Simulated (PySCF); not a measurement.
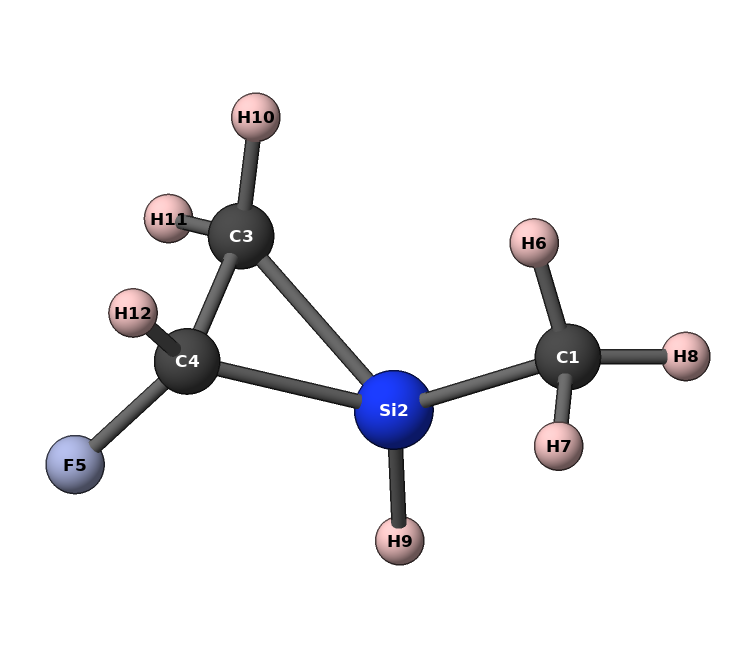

The questions are on isotropic NMR shieldings of the C atoms. Geometry: a frame of a GFN2-xTB molecular-dynamics simulation, not a minimum. Method: GIAO PBE0/pcSseg-1 NMR shielding, non-relativistic, gas phase (PySCF 2.14.0).

Give the isotropic NMR shieldings of the C atoms atom by atom.

| atom | σ (ppm) |
| --- | --- |
| C1 | 188.4 |
| C3 | 163.7 |
| C4 | 94.7 |

Timing: the PBE0/pcSseg-1 NMR shielding run behind this (12 atoms in its input) took 24 s of wall time on one thread (processor not recorded).
